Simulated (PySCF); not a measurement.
Consider C5H6F3O2 (doublet).

Input file:

```
{"job": {"kind": "epr", "basis": "pcH-1"}, "charge": 0, "multiplicity": 2}
C      1.111154     1.438426    -0.031217
C      0.252936     0.213328    -0.352714
C      0.857078    -1.036956     0.257424
O      0.311538    -1.730014     1.074201
O      2.074916    -1.285311    -0.214049
C     -1.178784     0.389877     0.165308
F     -1.772387     1.436165    -0.558416
C     -1.963143    -0.859734     0.039812
F     -1.964119    -1.518757    -1.121771
F     -3.153494    -0.951411     0.628336
H      2.110846     1.307933    -0.434974
H      0.662648     2.323643    -0.474040
H      1.180177     1.581349     1.044893
H      0.217067     0.076332    -1.438921
H      2.443731    -2.087067     0.191259
H     -1.197763     0.711142     1.213457
```

Command:

```sh
OMP_NUM_THREADS=1 python probes_run.py task.json out
```

Geometry: GFN2-xTB.

The calculation used UKS B3LYP, pcH-1 on C F H O, non-relativistic, mean-field spin-orbit, GIAO in PySCF.

Predict the electron density, electron localisation function and spin density between the atoms.

Answer. C–O (1.20 Å): ρ is about 3.4 e/Å³ halfway; the ELF peaks at about 0.85 between the atoms; a multiple bond.
O–H (0.97 Å): ρ is about 3.7 e/Å³ halfway; the ELF climbs to about 1 towards the hydrogen, as it does in any bond to H: a covalent bond by its length.
C–O (1.33 Å): ρ at the midpoint is about 2.5 e/Å³; the ELF peaks at about 0.90 between the atoms; a shared but strongly polarised pair.
C–F (1.40 Å): ρ is about 1.9 e/Å³ halfway, with its minimum of 1.6 e/Å³ about 0.5 Å from C; the ELF peaks at about 0.80 between the atoms (a shared but strongly polarised pair).
The unpaired spin (1 electron) lies mostly on C8 (about 0.6), F10 (about 0.1) and F9 (about 0.1), in electrons by Hirshfeld's partition.

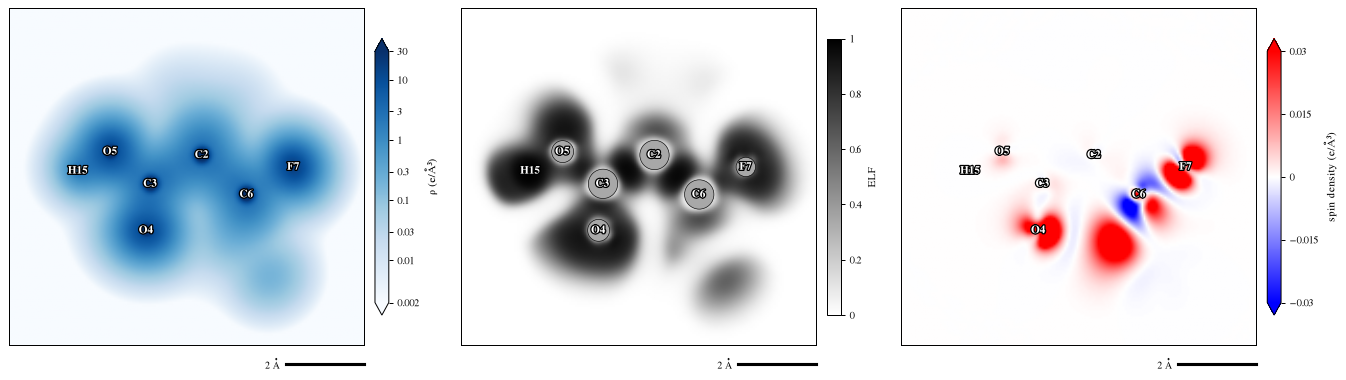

Computed electron density, electron localisation function and spin density on the plane of atoms C3, C2 and C6, in this order. Grey discs cover the atomic cores in the ELF map. 

Cost: the PySCF run behind this (16 atoms in its input) took 1.7 min of wall time on one thread of Arm Neoverse V1, with a peak memory of 1.1 GiB. The host was shared with other jobs, which can slow a run.
